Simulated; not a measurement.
# Puckered GeSe bilayer (AB) in a perpendicular field, part 3 of 4

Wanted: the out-of-plane response of the puckered GeSe bilayer (AB). A positive field points along +c.

Plane-wave DFT, PBE-D3(BJ), built-in PAW (the session's first sound run).

So far, equivalent conductor thickness p/(ε₀AE) (Å): step 8 (response, atoms held) 10.2.

**9. Same geometry, cutoff 420 eV, functional LDA**

This step: plane-wave DFT, LDA, built-in PAW.

The geometry is kept and the functional is LDA; other changes against the main runs: SCF threshold 1.0e-10 → 1.0e-09 eV, k-mesh 10×12×1 → 6×6×1 and no dispersion term, which doesn't act on the electrons.

Contents of input.yaml:

```yaml
crystal:
  lattice:
    - [4.3158741467, 0.0, 0.0]
    - [0.0, 3.9295510464, 0.0]
    - [0.0, 0.0, 26.071278662]
  atoms:
    - { symbol: Ge, position: [0.0459451738, 0.0, 0.3452074644] }
    - { symbol: Se, position: [0.4524343159, 0.5, 0.3458589317] }
    - { symbol: Se, position: [0.9536181761, 0.0, 0.4412433424] }
    - { symbol: Ge, position: [0.5480023341, 0.5, 0.4427654303] }
    - { symbol: Ge, position: [0.0480023341, 0.5, 0.5572345697] }
    - { symbol: Se, position: [0.4536181761, 0.0, 0.5587566576] }
    - { symbol: Se, position: [0.9524343159, 0.5, 0.6541410683] }
    - { symbol: Ge, position: [0.5459451738, 0.0, 0.6547925356] }
kpoints:
  mp_grid: { grid: [6, 6, 1] }
hamiltonian:
  xc: lda
scf:
  occupations: { method: fermi_dirac, width: 0.02585 }
  convergence: { dr2_threshold: 1.0e-09 }
efield:
  axis: 3
  dipole_correction: true
  ramp_position: 0.9578
  ramp_width: 0.0844
  amplitude: 0.1
output:
  write_potential: true
  write_density: true
  volumetric_format: npy
```

Started as:

```
dft run input.yaml --threads 4 --pin off --max-ram 12288MiB --backend cpu --events-out ev --progress --plain --runs-dir out
```

Numbers of over 12 decimals in the logs are rounded to 6 here.

Log:

```text
[...]
Crystal: 8 atoms, lattice volume = 442.154 Å³
Basis set: ecut = 420 eV, 8661 PW (Γ)
Bands: 72, of which v1, the nominal top of the filled ones, is band 60 counted from 1 (59 counted from 0)
Symmetry: 2 space group operations
k-points: 16 of 36 (time reversal used)
[...]
SCF iter  13: F=-38397.071274 eV  HF=-38397.071274 eV  |F-HF|=1.67e-10  |Δ(HF+E_count)|=   1.00e-9  Δρ=1.56e-7  dr2=3.53e-10  ethr=1.00e-12  p=0.095 e·Å  D=3.91e-2 V/Å  ΔV_dip=-1.02 eV  dr2_dipole=3.68e-11  V_vac-E_F(+/−)=4.97/3.66 eV  ⟨swp⟩=9.6  Hψ=4013  notcnv=0
SCF 1 converged in 13 iterations: F = -38397.071274 eV  dr2 = 3.53e-10
[...]
SCF converged after 13 iterations
Free energy (F): -38397.071274 eV
[...]
Internal energy: -38397.071274 eV  (E = F + TS)
E sigma→0 (E₀):  -38397.071274 eV
Fermi energy:    1.117458 eV
Dipole field:    D = 0.039045 V/Å  (p = 0.095406 e·Å, saw-weighted, corrected)
Work function:   not extracted (applied field tilts the vacuum); planar V_es + V_field profile in the machine report
[...]
--- Band table (eV; the first three rows and the last of 16) ---
  k-point 0: bands = [... 56 lower, -1.1849, -0.9972, 0.0032, 0.0950, 1.7684, 3.1058, 3.2803, 3.3328, ... 8 higher]
  k-point 1: bands = [... 56 lower, -0.8062, -0.7640, -0.0129, 0.0358, 1.7966, 3.0376, 3.3654, 3.4228, ... 8 higher]
  k-point 2: bands = [... 56 lower, -0.5710, -0.5349, -0.1417, -0.0925, 1.8197, 1.9348, 2.1130, 2.5588, ... 8 higher]
  k-point 15: bands = [... 56 lower, -1.1269, -1.1173, -1.0826, -1.0687, 3.5058, 3.5443, 3.6541, 3.7173, ... 8 higher]
```

Run time: 20 s. Hardware: 4 threads of Arm Neoverse V1, shared host; peak memory 1.2 GiB; 79 s of CPU time.

Numbers from this step:

| Item | Value |
| --- | --- |
| dipole along the normal | 0.09541 e·Å |

The dipole is 0.0954 e·Å.

**10. Same geometry, cutoff 420 eV, functional LDA (run 2)**

The same run in the opposite field.

input.yaml: that of step 9 with these lines changed.

```diff
@@ -26,3 +26,3 @@
   ramp_width: 0.0844
-  amplitude: 0.1
+  amplitude: -0.1
 output:
```

Log:

```text
[...]
Crystal: 8 atoms, lattice volume = 442.154 Å³
Basis set: ecut = 420 eV, 8661 PW (Γ)
Bands: 72, of which v1, the nominal top of the filled ones, is band 60 counted from 1 (59 counted from 0)
Symmetry: 2 space group operations
k-points: 16 of 36 (time reversal used)
[...]
k-point 0: bands = [... 56 lower, -1.1849, -0.9972, 0.0032, 0.0950, 1.7684, 3.1058, 3.2803, 3.3328, ... 8 higher]
  k-point 1: bands = [... 56 lower, -0.8062, -0.7640, -0.0129, 0.0358, 1.7966, 3.0376, 3.3654, 3.4228, ... 8 higher]
  k-point 2: bands = [... 56 lower, -0.5710, -0.5349, -0.1417, -0.0925, 1.8197, 1.9348, 2.1130, 2.5588, ... 8 higher]
  k-point 15: bands = [... 56 lower, -1.1269, -1.1173, -1.0826, -1.0687, 3.5058, 3.5443, 3.6541, 3.7173, ... 8 higher]
[key lines of the parts left out:]
SCF converged after 13 iterations
Free energy (F): -38397.071274 eV
Fermi energy:    1.117458 eV
Dipole field:    D = -0.039045 V/Å  (p = -0.095406 e·Å, saw-weighted, corrected)
```

Run time: 20 s. Hardware: 4 threads; peak memory 1.2 GiB; 78 s of CPU time.

The dipole is -0.0954 e·Å.

**11. Response at this level**

This step: plane-wave DFT, LDA, built-in PAW; response to a field along the normal, atoms held.

The two signs of the field give the slope at this level.

The induced dipole is that of a conductor 10.18 Å thick.

**12. Same geometry, cutoff 420 eV, functional PBE**

This step: plane-wave DFT, PBE, built-in PAW.

The geometry is kept and the functional is PBE; other changes against the main runs: SCF threshold 1.0e-10 → 1.0e-09 eV, k-mesh 10×12×1 → 6×6×1 and no dispersion term, which doesn't act on the electrons.

input.yaml: that of step 10 with these lines changed.

```diff
@@ -17,3 +17,3 @@
 hamiltonian:
-  xc: lda
+  xc: pbe
 scf:
@@ -26,3 +26,3 @@
   ramp_width: 0.0844
-  amplitude: -0.1
+  amplitude: 0.1
 output:
```

Log:

```text
[...]
Crystal: 8 atoms, lattice volume = 442.154 Å³
Basis set: ecut = 420 eV, 8661 PW (Γ)
Bands: 72, of which v1, the nominal top of the filled ones, is band 60 counted from 1 (59 counted from 0)
Symmetry: 2 space group operations
k-points: 16 of 36 (time reversal used)
[...]
k-point 0: bands = [... 56 lower, -0.9129, -0.7449, 0.2684, 0.3710, 2.1019, 3.4169, 3.6072, 3.6606, ... 8 higher]
  k-point 1: bands = [... 56 lower, -0.5212, -0.4789, 0.2543, 0.3080, 2.1364, 3.3706, 3.7017, 3.7356, ... 8 higher]
  k-point 2: bands = [... 56 lower, -0.2868, -0.2438, 0.1466, 0.1988, 2.1679, 2.2911, 2.4659, 2.8929, ... 8 higher]
  k-point 15: bands = [... 56 lower, -0.8579, -0.8491, -0.8122, -0.7999, 3.8408, 3.8796, 3.9883, 4.0531, ... 8 higher]
[key lines of the parts left out:]
SCF converged after 12 iterations
Free energy (F): -39057.934004 eV
Fermi energy:    1.442032 eV
Dipole field:    D = 0.039046 V/Å  (p = 0.095408 e·Å, saw-weighted, corrected)
```

Run time: 20 s. Hardware: 4 threads; peak memory 1.2 GiB.

The dipole is 0.0954 e·Å.

**13. Same geometry, cutoff 420 eV, functional PBE (run 2)**

The same run in the opposite field.

input.yaml: that of step 12 with these lines changed.

```diff
@@ -26,3 +26,3 @@
   ramp_width: 0.0844
-  amplitude: 0.1
+  amplitude: -0.1
 output:
```

Log:

```text
[...]
Crystal: 8 atoms, lattice volume = 442.154 Å³
Basis set: ecut = 420 eV, 8661 PW (Γ)
Bands: 72, of which v1, the nominal top of the filled ones, is band 60 counted from 1 (59 counted from 0)
Symmetry: 2 space group operations
k-points: 16 of 36 (time reversal used)
[...]
k-point 0: bands = [... 56 lower, -0.9129, -0.7449, 0.2684, 0.3710, 2.1019, 3.4169, 3.6072, 3.6606, ... 8 higher]
  k-point 1: bands = [... 56 lower, -0.5212, -0.4789, 0.2543, 0.3080, 2.1364, 3.3706, 3.7017, 3.7356, ... 8 higher]
  k-point 2: bands = [... 56 lower, -0.2868, -0.2438, 0.1466, 0.1988, 2.1679, 2.2911, 2.4659, 2.8929, ... 8 higher]
  k-point 15: bands = [... 56 lower, -0.8579, -0.8491, -0.8122, -0.7999, 3.8408, 3.8796, 3.9883, 4.0531, ... 8 higher]
[key lines of the parts left out:]
SCF converged after 12 iterations
Free energy (F): -39057.934004 eV
Fermi energy:    1.442032 eV
Dipole field:    D = -0.039046 V/Å  (p = -0.095409 e·Å, saw-weighted, corrected)
```

Wall time 20 s (4 threads); peak memory 1.2 GiB.

The dipole is -0.0954 e·Å.

**14. Response at this level**

This step: plane-wave DFT, PBE, built-in PAW; response to a field along the normal, atoms held.

The induced dipole is that of a conductor 10.18 Å thick.

**15. Same geometry, cutoff 500 eV, functional r2SCAN**

This step: plane-wave DFT, r2SCAN, built-in PAW.

The geometry is kept and the functional is r2SCAN; other changes against the main runs: SCF threshold 1.0e-10 → 1.0e-09 eV, cutoff 420 → 500, k-mesh 10×12×1 → 6×6×1 and no dispersion term, which doesn't act on the electrons.

input.yaml: that of step 13 with these lines changed.

```diff
@@ -17,3 +17,3 @@
 hamiltonian:
-  xc: pbe
+  xc: r2scan
 scf:
@@ -26,3 +26,3 @@
   ramp_width: 0.0844
-  amplitude: -0.1
+  amplitude: 0.1
 output:
```

Log:

```text
[...]
Crystal: 8 atoms, lattice volume = 442.154 Å³
Basis set: ecut = 500 eV, 11227 PW (Γ), exchange–correlation on 128×120×768 points (64 copies of the dense FFT grid, shifted against one another)
Bands: 72, of which v1, the nominal top of the filled ones, is band 60 counted from 1 (59 counted from 0)
Symmetry: 2 space group operations
k-points: 16 of 36 (time reversal used)
[...]
k-point 0: bands = [... 56 lower, -1.2063, -1.0908, 0.0059, 0.1371, 2.1148, 3.4874, 3.7218, 3.7823, ... 8 higher]
  k-point 1: bands = [... 56 lower, -0.7867, -0.7414, -0.0087, 0.0609, 2.1650, 3.4120, 3.7550, 3.7942, ... 8 higher]
  k-point 2: bands = [... 56 lower, -0.5371, -0.4644, -0.0887, -0.0370, 2.2026, 2.3637, 2.5348, 2.9315, ... 8 higher]
  k-point 15: bands = [... 56 lower, -1.1672, -1.1607, -1.1149, -1.1062, 3.9316, 3.9753, 4.0759, 4.1483, ... 8 higher]
[key lines of the parts left out:]
SCF converged after 14 iterations
Free energy (F): -39125.382492 eV
Fermi energy:    1.373991 eV
Dipole field:    D = 0.038580 V/Å  (p = 0.094270 e·Å, saw-weighted, corrected)
```

Elapsed: 45 s, on 4 threads; peak memory 2 GiB; 3 min of CPU time.

The dipole is 0.0943 e·Å.

**16. Same geometry, cutoff 500 eV, functional r2SCAN (run 2)**

The same run in the opposite field.

input.yaml: that of step 15 with these lines changed.

```diff
@@ -26,3 +26,3 @@
   ramp_width: 0.0844
-  amplitude: 0.1
+  amplitude: -0.1
 output:
```

Log:

```text
[...]
Crystal: 8 atoms, lattice volume = 442.154 Å³
Basis set: ecut = 500 eV, 11227 PW (Γ), exchange–correlation on 128×120×768 points (64 copies of the dense FFT grid, shifted against one another)
Bands: 72, of which v1, the nominal top of the filled ones, is band 60 counted from 1 (59 counted from 0)
Symmetry: 2 space group operations
k-points: 16 of 36 (time reversal used)
[...]
k-point 0: bands = [... 56 lower, -1.2063, -1.0908, 0.0059, 0.1371, 2.1148, 3.4874, 3.7218, 3.7823, ... 8 higher]
  k-point 1: bands = [... 56 lower, -0.7867, -0.7414, -0.0087, 0.0609, 2.1650, 3.4120, 3.7550, 3.7942, ... 8 higher]
  k-point 2: bands = [... 56 lower, -0.5371, -0.4644, -0.0887, -0.0370, 2.2026, 2.3637, 2.5348, 2.9315, ... 8 higher]
  k-point 15: bands = [... 56 lower, -1.1672, -1.1607, -1.1149, -1.1062, 3.9316, 3.9753, 4.0759, 4.1483, ... 8 higher]
[key lines of the parts left out:]
SCF converged after 14 iterations
Free energy (F): -39125.382492 eV
Fermi energy:    1.373991 eV
Dipole field:    D = -0.038580 V/Å  (p = -0.094270 e·Å, saw-weighted, corrected)
```

The job ended after 45 s (4 threads; peak memory 2 GiB; 3 min of CPU time).

The dipole is -0.0943 e·Å.

**17. Response at this level**

This step: plane-wave DFT, r2SCAN, built-in PAW; response to a field along the normal, atoms held.

The induced dipole is that of a conductor 10.06 Å thick.

**18. Same geometry, cutoff 420 eV, functional HSE06**

This step: plane-wave DFT, HSE06, built-in PAW.

The geometry is kept and the functional is HSE06; other changes against the main runs: SCF threshold 1.0e-10 → 1.0e-09 eV, k-mesh 10×12×1 → 6×6×1 and no dispersion term, which doesn't act on the electrons.

input.yaml: that of step 16 with these lines changed.

```diff
@@ -17,3 +17,3 @@
 hamiltonian:
-  xc: r2scan
+  xc: hse06
 scf:
@@ -26,3 +26,3 @@
   ramp_width: 0.0844
-  amplitude: -0.1
+  amplitude: 0.1
 output:
```

Log:

```text
[...]
Crystal: 8 atoms, lattice volume = 442.154 Å³
Basis set: ecut = 420 eV, 8661 PW (Γ)
Bands: 72, of which v1, the nominal top of the filled ones, is band 60 counted from 1 (59 counted from 0)
Symmetry: 2 space group operations
k-points: 16 of 36 (time reversal used)
[...]
k-point 1: bands = [... 56 lower, -0.9990, -0.9535, -0.1993, -0.1269, 2.3650, 3.6749, 4.0272, 4.0598, ... 1 higher]
  k-point 2: bands = [... 56 lower, -0.7531, -0.6866, -0.2554, -0.1922, 2.3671, 2.5134, 2.7289, 3.1435, ... 1 higher]
  k-point 15: bands = [... 56 lower, -1.4331, -1.4258, -1.3807, -1.3708, 4.1663, 4.2089, 4.3401, 4.4127, ... 1 higher]
  guard bands above this table: 7 of the run's 72 bands. The solve was not asked for them (output.publish_guard_bands: true or output.eigenvalues: true publishes all)
[key lines of the parts left out:]
Free energy (F): -39066.799166 eV
Fermi energy:    1.398727 eV
Dipole field:    D = 0.038620 V/Å  (p = 0.094367 e·Å, saw-weighted, corrected)
```

It took 5.5 min on 4 threads; peak memory 11 GiB.

The dipole is 0.0944 e·Å.

**19. Same geometry, cutoff 420 eV, functional HSE06 (run 2)**

The same run in the opposite field.

input.yaml: that of step 18 with these lines changed.

```diff
@@ -26,3 +26,3 @@
   ramp_width: 0.0844
-  amplitude: 0.1
+  amplitude: -0.1
 output:
```

Log:

```text
[...]
Crystal: 8 atoms, lattice volume = 442.154 Å³
Basis set: ecut = 420 eV, 8661 PW (Γ)
Bands: 72, of which v1, the nominal top of the filled ones, is band 60 counted from 1 (59 counted from 0)
Symmetry: 2 space group operations
k-points: 16 of 36 (time reversal used)
[...]
--- Band table (eV; the first three rows and the last of 16) ---
  k-point 0: bands = [... 56 lower, -1.4761, -1.3050, -0.1991, -0.0469, 2.3099, 3.6832, 3.8689, 3.8960, ... 1 higher]
  k-point 1: bands = [... 56 lower, -0.9990, -0.9535, -0.1993, -0.1269, 2.3650, 3.6749, 4.0272, 4.0598, ... 1 higher]
  k-point 2: bands = [... 56 lower, -0.7531, -0.6866, -0.2554, -0.1922, 2.3671, 2.5134, 2.7289, 3.1435, ... 1 higher]
  k-point 15: bands = [... 56 lower, -1.4331, -1.4258, -1.3807, -1.3708, 4.1663, 4.2089, 4.3401, 4.4127, ... 1 higher]
[...]
[key lines of the parts left out:]
Free energy (F): -39066.799166 eV
Fermi energy:    1.398726 eV
Dipole field:    D = -0.038620 V/Å  (p = -0.094368 e·Å, saw-weighted, corrected)
```

Wall time 5.4 min (4 threads); peak memory 11 GiB.

The dipole is -0.0944 e·Å.

**20. The series together**

Times are for 4 threads of Arm Neoverse V1, shared host. Results by setting:

```tsv
no.	functional	field	dipole along the normal (e·Å)	time	memory (GiB)
1	lda	0.1 V/Å	0.09541	20 s	1.2
2	lda	-0.1 V/Å	-0.09541	20 s	1.2
3	pbe	0.1 V/Å	0.09541	20 s	1.2
4	pbe	-0.1 V/Å	-0.09541	20 s	1.2
5	r2scan	0.1 V/Å	0.09427	45 s	2.0
6	r2scan	-0.1 V/Å	-0.09427	45 s	2.0
7	hse06	0.1 V/Å	0.09437	5.5 min	11
8	hse06	-0.1 V/Å	-0.09437	5.4 min	11
```

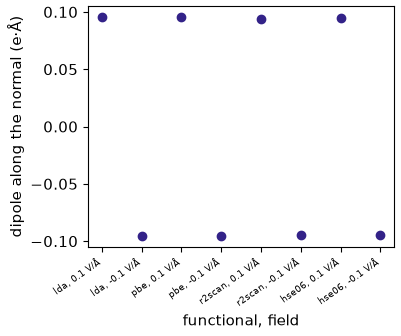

The series as plots.

**21. Response at this level**

This step: plane-wave DFT, HSE06, built-in PAW; response to a field along the normal, atoms held.

The induced dipole is that of a conductor 10.07 Å thick.

[end of part 3 of 4]

[Logs are printed without paths, hosts, clocks, repeated set-up lines and the standing remarks that a program may print on its own settings, such as how far it seeks lower states.]

[Hosts, paths, dates, database ids (printed as entryN), source tags and the programs' standing remarks are cut or masked in the printed files.]

[Maps of the electrostatic potential energy from the program leave out the sawtooth potential of an applied field or a dipole correction, so their vacuum need not be flat; planar profiles and work functions include it.]
